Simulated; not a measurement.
**RbMg3: a trial structure relaxed**

Where does RbMg3 go from the start given, BiF3 (D0_3) type (Fm-3m, No. 225)?

Method: DFT PBE, scalar-relativistic, plane waves, PAW.

### Step 1. The structure to begin with

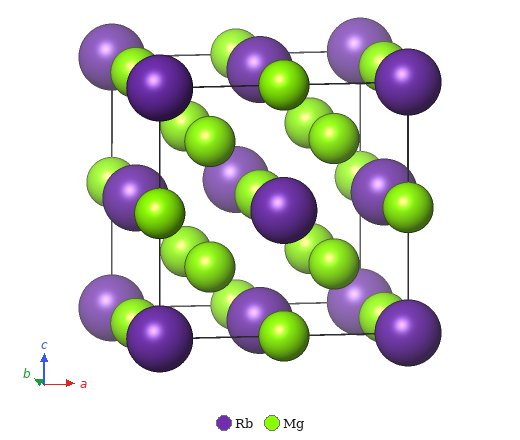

The starting structure, seen slightly off an axis (rubidium purple, magnesium green). Atoms on the faces are drawn again on the opposite ones. The cell drawn here is the conventional one.

Coordinates:

```cif
data_structure
_symmetry_space_group_name_H-M 'P 1'
_symmetry_Int_Tables_number 1
_cell_length_a 5.3914
_cell_length_b 5.3914
_cell_length_c 5.3914
_cell_angle_alpha 60.000
_cell_angle_beta 60.000
_cell_angle_gamma 60.000
_cell_volume 110.81
loop_
_atom_site_label
_atom_site_type_symbol
_atom_site_fract_x
_atom_site_fract_y
_atom_site_fract_z
_atom_site_occupancy
Rb1 Rb 0.00000 0.00000 0.00000 1
Mg1 Mg 0.50000 0.50000 0.50000 1
Mg2 Mg 0.25000 0.25000 0.25000 1
Mg3 Mg 0.75000 0.75000 0.75000 1
```

### Step 2. Quick check of gap, pressure and forces

Contents of input.yaml:

```yaml
crystal:
  lattice:
    - [0.0, 3.8123162028, 3.8123162028]
    - [3.8123162028, 0.0, 3.8123162028]
    - [3.8123162028, 3.8123162028, 0.0]
  atoms:
    - { symbol: Rb, position: [0.0, 0.0, 0.0] }
    - { symbol: Mg, position: [0.5, 0.5, 0.5] }
    - { symbol: Mg, position: [0.25, 0.25, 0.25] }
    - { symbol: Mg, position: [0.75, 0.75, 0.75] }
basis:
  ecutwfc: 420
kpoints:
  mp_grid: { grid: [4, 4, 4] }
hamiltonian:
  xc: pbe
scf:
  occupations: { method: gaussian, width: 0.1 }
  lower_state_search: "off"
output:
  forces: true
  stress: true
  eigenvalues: true
```

On the command line:

```
$ dft run input.yaml --threads 1 --pin off --max-ram 2560MiB --backend cpu --events-out ev --progress --plain --runs-dir out
```

Output, shortened:

```text
[...]
SCF converged after 6 iterations
Free energy (F): -9037.233870 eV
[...]
E sigma→0 (E₀):  -9037.221183 eV
Entropy (-TS):   -0.025374 eV (-6.343 meV/atom)
Fermi energy:    5.688918 eV
[...]
--- Forces (eV/Å), atoms counted from 1 ---
  atom   1  Rb    -0.00000000     0.00000000     0.00000000
  atom   2  Mg     0.00000000    -0.00000000     0.00000000
  atom   3  Mg    -0.00000000    -0.00000000     0.00000000
  atom   4  Mg    -0.00000000    -0.00000000     0.00000000
[...]
--- Stress (GPa, compression-positive) ---
        3.689067      -0.000000       0.000000
       -0.000000       3.689067      -0.000000
       -0.000000      -0.000000       3.689067
  P = ⅓ Tr σ = 3.6891 GPa (36.891 kbar)
--- Band table (eV; the first three rows and the last of 8) ---
  k-point 0: bands = ["-70.6608", "-70.6607", "-70.2310", "-37.4185", "-37.4185", "-37.4185", "-37.4170", "-37.4170", "-37.4170", "-36.9844", "-36.9844", "-36.9844", "-21.8346", "-6.0914", "-6.0914", "-6.0914", "0.1442", "6.0913", "6.0913", "6.0913", "7.3654", "7.6587", "7.6587", "7.6587"]
[...]
```

Wall time 1.5 s (1 thread of Arm Neoverse V1, shared host); peak memory 0.32 GiB.

The probe gives pressure 3.7 GPa, largest force 0.00 eV/Å, gap on this mesh none (metal). By this gap the next run takes a mesh of 10×10×10.

### Step 3. Relaxing cell and atoms

Changes to input.yaml since step 2:

```diff
@@ -13,3 +13,3 @@
 kpoints:
-  mp_grid: { grid: [4, 4, 4] }
+  mp_grid: { grid: [10, 10, 10] }
 hamiltonian:
@@ -18,3 +18,2 @@
   occupations: { method: gaussian, width: 0.1 }
-  lower_state_search: "off"
 output:
@@ -23 +22,10 @@
   eigenvalues: true
+  write_density: true
+  write_potential: true
+  elf: true
+  volumetric_format: npy
+relax:
+  adjacent_minimum: "off"
+  f_tol: 0.01
+  max_steps: 80
+  cell: { stress_tol: 0.05 }
```

On the command line:

```
$ dft run input.yaml --threads 1 --pin off --max-ram 2560MiB --backend cpu --events-out ev --progress --plain --runs-dir out
```

Output:

```text
Warning: RAYON_NUM_THREADS=1 ignored (pool sized by the plan → 1); use --threads N
Engine: dft, aarch64-unknown-linux-gnu
Pseudopotentials: kind: paw
Pseudopotential: Rb, paw, valence charge 9, recommended cutoff 420 eV (normal), Rb.paw
Pseudopotential: Mg, paw, valence charge 10, recommended cutoff 420 eV (normal), Mg.paw
Functional definition: PBE
  parameter kappa = 0.804
  parameter beta = 0.06672455060314922
  exchange = pbe_x(kappa = kappa, mu = beta*pi^2/3)
  correlation = pbe_c(beta = beta)
Crystal: 4 atoms, lattice volume = 110.815 Å³
Basis set: ecut = 420 eV, 2109 PW (Γ), exchange–correlation on 80×80×80 points (8 copies of the dense FFT grid, shifted against one another)
Bands: 24, of which v1, the nominal top of the filled ones, is band 20 counted from 1 (19 counted from 0)
Symmetry: 48 space group operations
Space group: Fm-3m (ITA 225), of the structure as read, at distance tolerance 4.8e-5 Å
k-points: 47 of 1000
Non-local potential: Rb, projectors of the file, l = 0: 3, l = 1: 2, l = 2: 2
Non-local potential: Mg, projectors of the file, l = 0: 3, l = 1: 2, l = 2: 1
PAW form: soft (Blöchl's): semilocal exchange-correlation on the pseudo side does not see the compensation charge
PAW one-centre angular grid: Rb, 110 points (default); XC on 64 Gauss nodes
PAW one-centre angular grid: Mg, 110 points (default); XC on 64 Gauss nodes
Initial density: superposition of atomic densities (neutral atoms: chi_scale 0, normalization atom), corrected by the library's trained network
Initial wavefunctions: pseudopotential atomic-orbital guess
Functional: x = pbe(κ = 0.804, μ = 0.2195149727645171), c = pbe(β = 0.06672455060314922)
SCF iter   1: F=—  HF=-9037.337676 eV  |F-HF|=—  |Δ(HF+E_count)|=         —  Δρ=7.07e-4  dr2=6.22e-4  ethr=1.77e-3  ⟨swp⟩=6.2  Hψ=5384  notcnv=0
preconditioner: auto → Kerker (q_TF=auto, 2.292 Å⁻¹)  [metal: Δε(μ)=0.002 eV  Ē_g=8.713 eV  σ=0.100 eV  W_gap=0.01  n_scr=14 (ndim 8)  ℏωp=12.7 eV  f_vac=0.000  D(μ)=4.74/eV (n_scr^D=50)]
SCF iter   2: F=—  HF=-9037.337337 eV  |F-HF|=—  |Δ(HF+E_count)|=   3.38e-4  Δρ=4.33e-4  dr2=2.69e-4  ethr=1.60e-6  ⟨swp⟩=2.8  Hψ=2555  notcnv=0
SCF iter   3: F=—  HF=-9037.337363 eV  |F-HF|=—  |Δ(HF+E_count)|=   2.54e-5  Δρ=1.92e-4  dr2=6.43e-5  ethr=6.90e-7  ⟨swp⟩=1.0  Hψ=1146  notcnv=0
SCF iter   4: F=—  HF=-9037.337329 eV  |F-HF|=—  |Δ(HF+E_count)|=   3.38e-5  Δρ=7.17e-5  dr2=4.28e-6  ethr=1.65e-7  ⟨swp⟩=3.0  Hψ=1772  notcnv=0
SCF iter   5: F=—  HF=-9037.337328 eV  |F-HF|=—  |Δ(HF+E_count)|=   6.68e-7  Δρ=1.52e-5  dr2=6.18e-7  ethr=1.10e-8  ⟨swp⟩=2.0  Hψ=2043  notcnv=0
SCF iter   6: F=-9037.337328 eV  HF=-9037.337328 eV  |F-HF|=3.46e-8  |Δ(HF+E_count)|=   1.57e-7  Δρ=5.32e-6  dr2=5.21e-8  ethr=2.56e-10  ⟨swp⟩=8.9  Hψ=8578  notcnv=0
SCF 1 converged in 6 iterations: F = -9037.337328 eV  dr2 = 5.21e-8
relax step   1: F+E_penalty+E_count = -9037.33732800 eV  Δ(F+E_penalty+E_count) = +0.000e0 eV  max|allowed force component| = 1.735e-17 eV/Å  Δτ_max = 0.0000 Å  P = +3.758 GPa  Ω = 110.815 Å³  (6 SCF iters, dr2 threshold 1.00e-7 eV, accepted)
Crystal: 4 atoms, lattice volume = 121.717 Å³
Basis set: ecut = 420 eV, 2421 PW (Γ), exchange–correlation on 80×80×80 points (8 copies of the dense FFT grid, shifted against one another)
Initial density: handed on by an earlier stage of this run
Initial wavefunctions: those handed on with the density
iter 1 solved again at ethr=5.65e-6 eV; its pass at ethr=3.10e-3 eV (dr2=2.20e-3 eV) is discarded
SCF iter   1: F=—  HF=-9037.506094 eV  |F-HF|=—  |Δ(HF+E_count)|=         —  Δρ=1.05e-3  dr2=2.45e-3  ethr=5.65e-6  ⟨swp⟩=2.0  Hψ=6869  notcnv=0
preconditioner: auto → Kerker (q_TF=auto, 2.257 Å⁻¹)  [metal: Δε(μ)=0.006 eV  Ē_g=8.617 eV  σ=0.100 eV  W_gap=0.04  n_scr=14 (ndim 8)  ℏωp=12.1 eV  f_vac=0.000  D(μ)=4.06/eV (n_scr^D=26)]
SCF iter   2: F=—  HF=-9037.505340 eV  |F-HF|=—  |Δ(HF+E_count)|=   7.54e-4  Δρ=6.99e-4  dr2=1.26e-3  ethr=5.65e-6  ⟨swp⟩=1.0  Hψ=1128  notcnv=0
SCF iter   3: F=—  HF=-9037.504843 eV  |F-HF|=—  |Δ(HF+E_count)|=   4.97e-4  Δρ=1.92e-4  dr2=7.29e-5  ethr=3.23e-6  ⟨swp⟩=2.0  Hψ=1432  notcnv=0
SCF iter   4: F=—  HF=-9037.504828 eV  |F-HF|=—  |Δ(HF+E_count)|=   1.56e-5  Δρ=4.70e-5  dr2=5.45e-6  ethr=1.87e-7  ⟨swp⟩=2.0  Hψ=1295  notcnv=0
SCF iter   5: F=—  HF=-9037.504826 eV  |F-HF|=—  |Δ(HF+E_count)|=   1.54e-6  Δρ=2.13e-5  dr2=1.46e-6  ethr=1.40e-8  ⟨swp⟩=2.3  Hψ=1943  notcnv=0
SCF iter   6: F=-9037.504826 eV  HF=-9037.504826 eV  |F-HF|=8.74e-8  |Δ(HF+E_count)|=   4.70e-7  Δρ=8.59e-6  dr2=1.50e-7  ethr=1.03e-9  ⟨swp⟩=11.6  Hψ=8922  notcnv=0
SCF 2 converged in 6 iterations: F = -9037.504826 eV  dr2 = 1.50e-7
relax step   2: F+E_penalty+E_count = -9037.50482575 eV  Δ(F+E_penalty+E_count) = -1.675e-1 eV  max|allowed force component| = 1.503e-17 eV/Å  Δτ_max = 0.0000 Å  P = +1.344 GPa  Ω = 121.717 Å³  energy of the carried Pulay correction = -1.919e-4 eV  (6 SCF iters, dr2 threshold 4.00e-7 eV, accepted)
Crystal: 4 atoms, lattice volume = 128.764 Å³
Basis set: ecut = 420 eV, 2565 PW (Γ), exchange–correlation on 80×80×80 points (8 copies of the dense FFT grid, shifted against one another)
iter 1 solved again at ethr=1.52e-6 eV; its pass at ethr=3.10e-3 eV (dr2=5.94e-4 eV) is discarded
SCF iter   1: F=—  HF=-9037.539085 eV  |F-HF|=—  |Δ(HF+E_count)|=         —  Δρ=5.43e-4  dr2=6.43e-4  ethr=1.52e-6  ⟨swp⟩=2.4  Hψ=6846  notcnv=0
preconditioner: auto → Kerker (q_TF=auto, 2.236 Å⁻¹)  [metal: Δε(μ)=0.022 eV  Ē_g=3.983 eV  σ=0.100 eV  W_gap=0.13  n_scr=26 (ndim 8)  ℏωp=8.7 eV  f_vac=0.000  D(μ)=3.77/eV (n_scr^D=26)]
SCF iter   2: F=—  HF=-9037.538912 eV  |F-HF|=—  |Δ(HF+E_count)|=   1.73e-4  Δρ=3.68e-4  dr2=3.30e-4  ethr=1.52e-6  ⟨swp⟩=1.0  Hψ=1128  notcnv=0
SCF iter   3: F=—  HF=-9037.538816 eV  |F-HF|=—  |Δ(HF+E_count)|=   9.65e-5  Δρ=8.47e-5  dr2=1.52e-5  ethr=8.45e-7  ⟨swp⟩=2.0  Hψ=1359  notcnv=0
SCF iter   4: F=—  HF=-9037.538813 eV  |F-HF|=—  |Δ(HF+E_count)|=   3.28e-6  Δρ=2.33e-5  dr2=9.37e-7  ethr=3.89e-8  ⟨swp⟩=2.1  Hψ=1677  notcnv=0
SCF iter   5: F=-9037.538812 eV  HF=-9037.538812 eV  |F-HF|=1.95e-7  |Δ(HF+E_count)|=   3.64e-7  Δρ=8.61e-6  dr2=3.05e-7  ethr=1.03e-9  ⟨swp⟩=10.9  Hψ=8690  notcnv=0
SCF 3 converged in 5 iterations: F = -9037.538812 eV  dr2 = 3.05e-7
relax step   3: F+E_penalty+E_count = -9037.53881213 eV  Δ(F+E_penalty+E_count) = -3.399e-2 eV  max|allowed force component| = 4.742e-17 eV/Å  Δτ_max = 0.0000 Å  P = +0.258 GPa  Ω = 128.764 Å³  energy of the carried Pulay correction = -3.068e-4 eV  (5 SCF iters, dr2 threshold 4.00e-7 eV, accepted)
Crystal: 4 atoms, lattice volume = 130.562 Å³
Basis set: ecut = 420 eV, 2637 PW (Γ), exchange–correlation on 80×80×80 points (8 copies of the dense FFT grid, shifted against one another)
iter 1 solved again at ethr=1.25e-7 eV; its pass at ethr=3.10e-3 eV (dr2=4.86e-5 eV) is discarded
SCF iter   1: F=—  HF=-9037.540362 eV  |F-HF|=—  |Δ(HF+E_count)|=         —  Δρ=1.27e-4  dr2=3.55e-5  ethr=1.25e-7  ⟨swp⟩=3.2  Hψ=6638  notcnv=0
preconditioner: auto → Kerker (q_TF=auto, 2.231 Å⁻¹)  [metal: Δε(μ)=0.022 eV  Ē_g=3.958 eV  σ=0.100 eV  W_gap=0.13  n_scr=26 (ndim 8)  ℏωp=8.6 eV  f_vac=0.000  D(μ)=3.71/eV (n_scr^D=26)]
SCF iter   2: F=—  HF=-9037.540371 eV  |F-HF|=—  |Δ(HF+E_count)|=   8.55e-6  Δρ=8.73e-5  dr2=1.84e-5  ethr=9.10e-8  ⟨swp⟩=1.0  Hψ=1128  notcnv=0
SCF iter   3: F=—  HF=-9037.540365 eV  |F-HF|=—  |Δ(HF+E_count)|=   5.60e-6  Δρ=1.95e-5  dr2=7.65e-7  ethr=4.72e-8  ⟨swp⟩=2.0  Hψ=1315  notcnv=0
SCF iter   4: F=-9037.540365 eV  HF=-9037.540365 eV  |F-HF|=4.51e-8  |Δ(HF+E_count)|=   1.15e-7  Δρ=5.93e-6  dr2=5.09e-8  ethr=4.28e-10  ⟨swp⟩=10.8  Hψ=8518  notcnv=0
SCF 4 converged in 4 iterations: F = -9037.540365 eV  dr2 = 5.09e-8
relax step   4: F+E_penalty+E_count = -9037.54036526 eV  Δ(F+E_penalty+E_count) = -1.553e-3 eV  max|allowed force component| = 3.816e-17 eV/Å  Δτ_max = 0.0000 Å  P = +0.027 GPa  Ω = 130.562 Å³  energy of the carried Pulay correction = -3.350e-4 eV  (4 SCF iters, dr2 threshold 1.67e-7 eV, accepted)
Initial wavefunctions: pseudopotential atomic-orbital guess (no wavefunctions were taken with the density)
iter 1 solved again at ethr=1.64e-8 eV; its pass at ethr=3.10e-3 eV (dr2=6.40e-6 eV) is discarded
SCF iter   1: F=—  HF=-9037.540974 eV  |F-HF|=—  |Δ(HF+E_count)|=         —  Δρ=7.99e-5  dr2=4.61e-7  ethr=1.64e-8  ⟨swp⟩=4.1  Hψ=8994  notcnv=0
preconditioner: auto → Kerker (q_TF=auto, 2.231 Å⁻¹)  [metal: Δε(μ)=0.023 eV  Ē_g=3.958 eV  σ=0.100 eV  W_gap=0.13  n_scr=26 (ndim 8)  ℏωp=8.6 eV  f_vac=0.000  D(μ)=3.71/eV (n_scr^D=26)]
SCF iter   2: F=—  HF=-9037.541031 eV  |F-HF|=—  |Δ(HF+E_count)|=   5.68e-5  Δρ=4.08e-5  dr2=1.36e-7  ethr=1.18e-9  ⟨swp⟩=2.0  Hψ=1951  notcnv=0
SCF iter   3: F=—  HF=-9037.541044 eV  |F-HF|=—  |Δ(HF+E_count)|=   1.33e-5  Δρ=4.48e-6  dr2=1.46e-8  ethr=3.50e-10  ⟨swp⟩=2.7  Hψ=2006  notcnv=0
SCF iter   4: F=—  HF=-9037.541044 eV  |F-HF|=—  |Δ(HF+E_count)|=   1.11e-7  Δρ=9.52e-7  dr2=4.26e-9  ethr=3.74e-11  ⟨swp⟩=2.0  Hψ=1389  notcnv=0
SCF iter   5: F=—  HF=-9037.541044 eV  |F-HF|=—  |Δ(HF+E_count)|=  5.06e-10  Δρ=3.37e-7  dr2=2.02e-10  ethr=1.09e-11  ⟨swp⟩=2.0  Hψ=1444  notcnv=0
SCF iter   6: F=-9037.541044 eV  HF=-9037.541044 eV  |F-HF|=3.64e-12  |Δ(HF+E_count)|=  4.00e-11  Δρ=4.90e-8  dr2=3.64e-12  ethr=1.00e-12  ⟨swp⟩=7.1  Hψ=5209  notcnv=0
SCF 5 converged in 6 iterations: F = -9037.541044 eV  dr2 = 3.64e-12
relax step   5: F+E_penalty+E_count = -9037.54104438 eV  Δ(F+E_penalty+E_count) = -6.791e-4 eV  max|allowed force component| = 3.932e-17 eV/Å  Δτ_max = 0.0000 Å  P = +0.037 GPa  Ω = 130.562 Å³  stress off target by 3.73e-2 GPa  SCF on the basis re-selected at this cell (its energy is not comparable with the rows above)  (6 SCF iters)
basis re-selected at this cell: Δ(F+E_penalty+E_count) = -6.791e-4 eV, ΔP = +0.011 GPa vs the last step (what re-selecting the basis moved, of the pressure what is left beyond the Pulay correction that the steps carried, after the strain that the cell walked since its last selection, with what the two solves' SCF thresholds leave and, on support functions, any second-order correction that the steps lacked; it is no measure of the basis error at this ecutwfc). This SCF's stress stands 3.73e-2 GPa from its target on what of the cell is left free (relax.cell.stress_tol is 5.00e-2 GPa) and its largest allowed force component is 3.93e-17 eV/Å (relax.f_tol is 1.00e-2 eV/Å): within both
SCF converged after 6 iterations
Free energy (F): -9037.541044 eV
Harris-Foulkes:  -9037.541044 eV  (|F-HF|=3.64e-12)
Internal energy: -9037.522501 eV  (E = F + TS)
E sigma→0 (E₀):  -9037.531772 eV
Entropy (-TS):   -0.018544 eV (-4.636 meV/atom)
Fermi energy:    4.418804 eV
--- Per-component energies (eV) ---
  E_band       = -1201.969447
  E_kinetic    = 414.968487
  E_local      = -5744.173032  (includes V_loc(G=0)·N_el)
  E_nonlocal   = 462.225110
  E_hartree    = 2017.323093
  E_xc         = -213.503881
  E_vxc        = -243.865821  (∫ρ·V_xc dr)
  E_paw        = -3497.475770  (= ΣΔE_a)
  E_vpaw       = -125.770331  (= ΣTr[D̂ρ^β])
  E_aug_tail   = -0.000010  (compensation charges beyond the density's cutoff)
  E_ewald      = -2476.886497
  E_smearing   = -0.018544  (= −TS)
  E_closure    = 0.000000  (closes the sum)
  Σ components = -9037.541044   (vs F -9037.541044, Δ=0.00e0)
--- Forces (eV/Å), atoms counted from 1 ---
  atom   1  Rb    -0.00000000     0.00000000     0.00000000
  atom   2  Mg     0.00000000     0.00000000     0.00000000
  atom   3  Mg     0.00000000    -0.00000000    -0.00000000
  atom   4  Mg    -0.00000000     0.00000000    -0.00000000
  max |Σ_I F_I| component: 1.85e-17 eV/Å
--- Stress (GPa, compression-positive) ---
        0.037323       0.000000       0.000000
        0.000000       0.037323       0.000000
        0.000000       0.000000       0.037323
  P = ⅓ Tr σ = 0.0373 GPa (0.373 kbar)
--- Band table (eV; the first three rows and the last of 47) ---
  k-point 0: bands = ["-72.0368", "-72.0367", "-71.8136", "-38.7949", "-38.7949", "-38.7949", "-38.7942", "-38.7942", "-38.7942", "-38.5685", "-38.5685", "-38.5685", "-23.1157", "-7.3170", "-7.3170", "-7.3170", "-0.6423", "4.9843", "4.9843", "4.9843", "5.4913", "6.2501", "6.2501", "6.2501"]
  k-point 1: bands = ["-72.0367", "-72.0367", "-71.8136", "-38.7949", "-38.7949", "-38.7949", "-38.7942", "-38.7942", "-38.7942", "-38.5685", "-38.5685", "-38.5685", "-23.1156", "-7.3238", "-7.3178", "-7.3178", "-0.5595", "4.3333", "4.9697", "4.9697", "5.7327", "6.1296", "6.1296", "6.3537"]
  k-point 2: bands = ["-72.0367", "-72.0367", "-71.8136", "-38.7948", "-38.7948", "-38.7948", "-38.7943", "-38.7943", "-38.7943", "-38.5685", "-38.5685", "-38.5685", "-23.1153", "-7.3413", "-7.3199", "-7.3199", "-0.3167", "3.4845", "4.8941", "4.8941", "5.4169", "6.0361", "6.0361", "7.1254"]
  k-point 46: bands = ["-72.0367", "-72.0367", "-71.8136", "-38.7950", "-38.7950", "-38.7947", "-38.7944", "-38.7941", "-38.7941", "-38.5685", "-38.5685", "-38.5685", "-23.1142", "-7.3670", "-7.3540", "-7.3404", "1.7939", "2.0320", "2.3254", "3.4137", "5.5253", "6.5999", "7.0804", "8.1410"]
--- Relaxed structure (4 steps of the walk, 4 accepted, 1 SCFs on fresh bases) ---
  F+E_penalty+E_count = -9037.54104438 eV   max|allowed force component| = 3.932e-17 eV/Å   (the final SCF, on the basis selected at the relaxed cell)
  cell:  # Å, volume = 130.5616 Å³
    - [-8.518825117497313e-34, 4.026507751560029, 4.026507751560029]
    - [4.026507751560029, -7.117597808451027e-34, 4.026507751560029]
    - [4.026507751560029, 4.026507751560029, 4.458450528783641e-34]
  atoms:
    - { symbol: Rb, position: [6.660664388245881e-34, -1.1078742294934617e-33, -6.708025604546273e-34] }
    - { symbol: Mg, position: [0.5, 0.5, 0.5] }
    - { symbol: Mg, position: [0.25, 0.25, 0.25] }
    - { symbol: Mg, position: [0.75, 0.75, 0.75] }
```

Wall time 37 s (1 thread of Arm Neoverse V1, shared host); peak memory 0.43 GiB.

Relaxation path:

```csv
step,E - E(step 1) (eV/cell),largest force component (eV/Å),pressure (GPa),volume (Å³)
1,0.0000,0.0000,3.76,110.81
2,-0.1675,0.0000,1.34,121.72
3,-0.2015,0.0000,0.26,128.76
4,-0.2030,0.0000,0.03,130.56
5,-0.2037,0.0000,0.04,130.56
```

Step 1 is the start. Step 5 repeats the geometry before it on a plane-wave basis chosen anew for that cell, so its energy need not be comparable with the rows above.

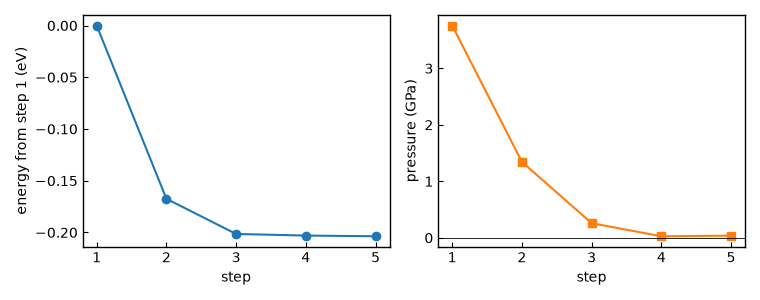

Energy and pressure along the relaxation.

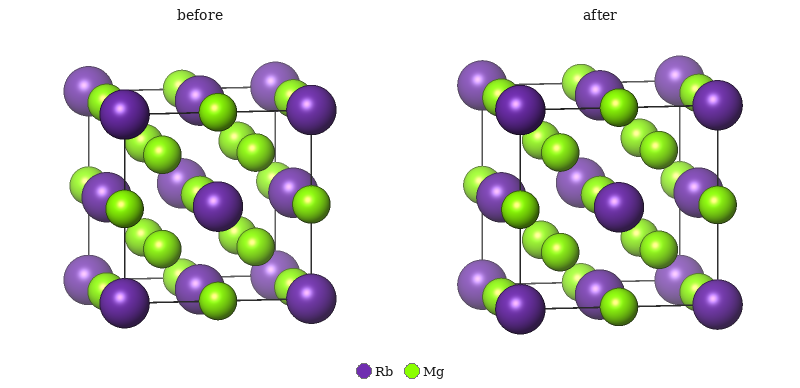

Before and after, at one scale.

Lengths and angles in the start's conventional setting:

|  | before | after | change |
| --- | --- | --- | --- |
| a (Å) | 7.625 | 8.053 | +5.6 % |
| b (Å) | 7.625 | 8.053 | +5.6 % |
| c (Å) | 7.625 | 8.053 | +5.6 % |
| volume (Å³/atom) | 27.70 | 32.64 | +17.8 % |
| shortest distance (Å) | 3.302 | 3.487 | +5.6 % |
| space group (0.01 Å) | Fm-3m | Fm-3m | same |

Forces and stress were held to the start's 48 operations: a distortion of lower symmetry was not tested.

The maps below are laid out on this run's own conventional cell (a, b, c = 8.053, 8.053, 8.053 Å).

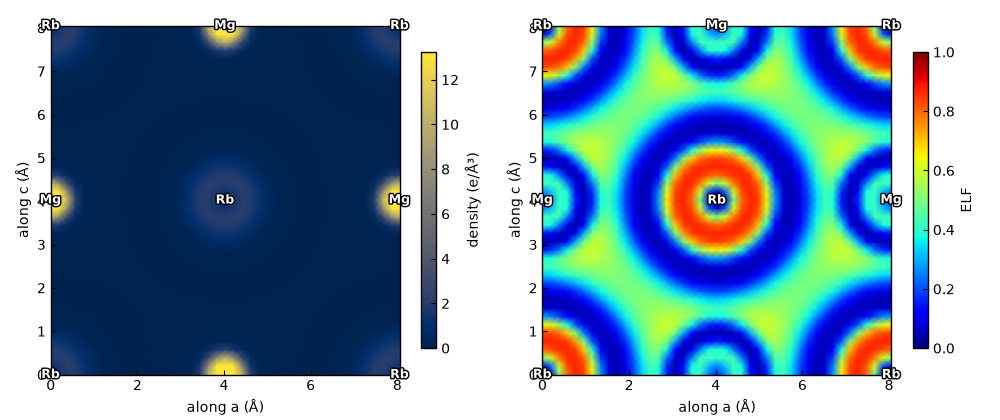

Density (left) and ELF (right) in a lattice plane of the grid's cell (edges 8.05 and 8.05 Å, at 0.000 of the third edge), which holds Rb and Mg. Only atoms in the plane are labelled; the density scale stops at 13.23 e/Å³. Both are smooth fields of the valence electrons: close to the nuclei they are not physical.

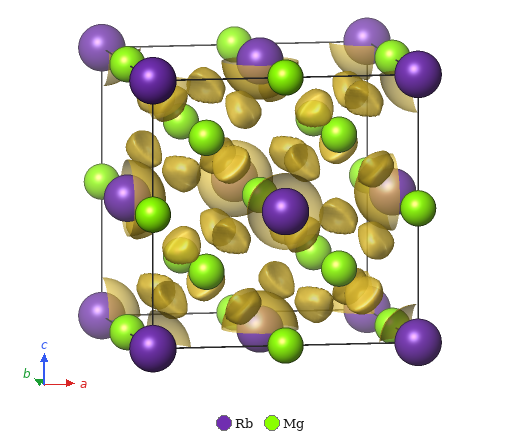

Surface of ELF = 0.65, drawn in one cell.

Outside the cores ELF peaks at 0.71 beside Mg, off the lines to its neighbours, 1.6 Å from Mg.

[end of part 1 of 2]
